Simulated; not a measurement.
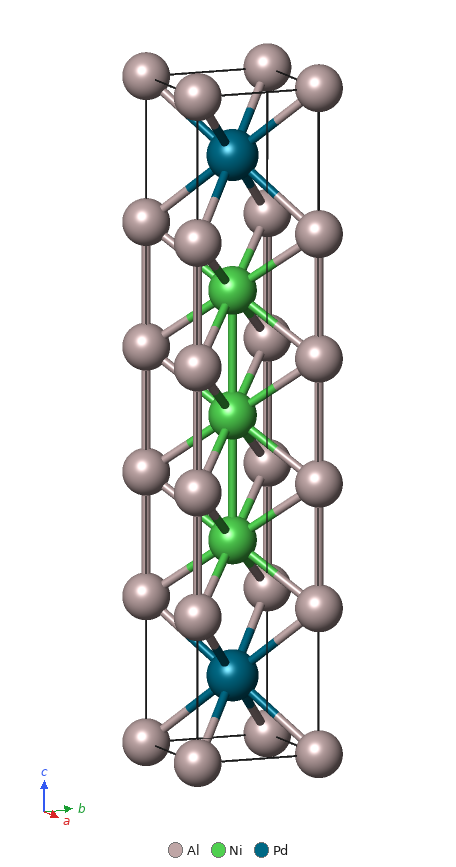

Ball-and-stick drawing of the structure, looking slightly off an axis. The lines enclose the conventional unit cell; boundary atoms appear with their images. Cell: a = 2.94 Å, b = 2.94 Å, c = 15.11 Å, α = 90.00°, β = 90.00°, γ = 90.00°.

Its origin is a structure type filled with these elements by a generator (whether the compound takes this form wasn't checked). Earlier steps of the study, as a rule a relaxation of our own, may have changed the cell and positions, so they can lie some per cent off the listed ones. The program was used for an electronic-structure calculation on it.

Q: What is this?

A: The formula is Al$_{5}$Ni$_{3}$Pd$_{2}$. It is primitive tetragonal, space group P4/mmm (No. 123). One cell contains 5 Al, 3 Ni, 2 Pd, 10 atoms in all. The coordination, counted out to bonding distance, is Al 8 to 10 (mean 9.2), Ni 9 to 10 (mean 9.3) and Pd 12.

Method used: unnamed code, DFT r2SCAN, scalar-relativistic, plane waves, PAW. It ran with plane-wave cutoff 500 eV, k-grid 14×14×4, Gaussian smearing of 0.1 eV, no spin polarisation (a spin-restricted run, not always the ground state).

Q: Predict the gap.

A: A metal: bands cross the Fermi level.

Q: State the Bader charges by element.

A: Al +1.73 to +1.76 e; Ni -1.78 to -1.72 e; Pd -1.70 e.

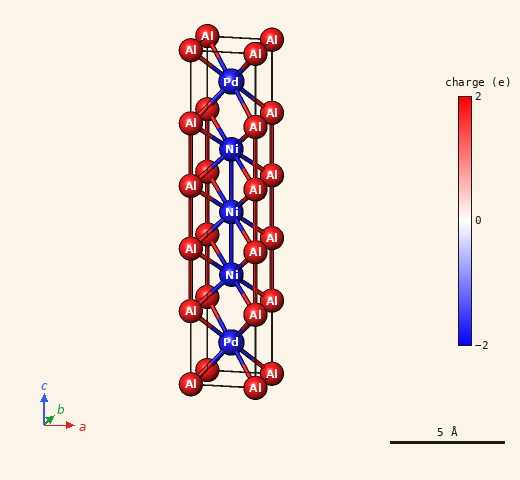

The atoms coloured by those charges. The run's cell of 10 atoms is drawn.

Q: Is this an equilibrium geometry for the method given?

A: No. The largest force is 0.02 eV/Å. The pressure is -4.5 GPa, so the cell would contract.

Run time: the r2SCAN single point behind this (10 atoms in its input) took 2.8 min of wall time on 4 threads of Intel Xeon at 2.5 GHz (Skylake/Cascade Lake), with a peak memory of 1.7 GiB. Launch command: `dft run input.yaml --threads 4 --pin off --max-ram 8192MiB --backend cpu --events-out ev --progress --plain --runs-dir out`. The host was shared, so the time is rough. The program was a development build.
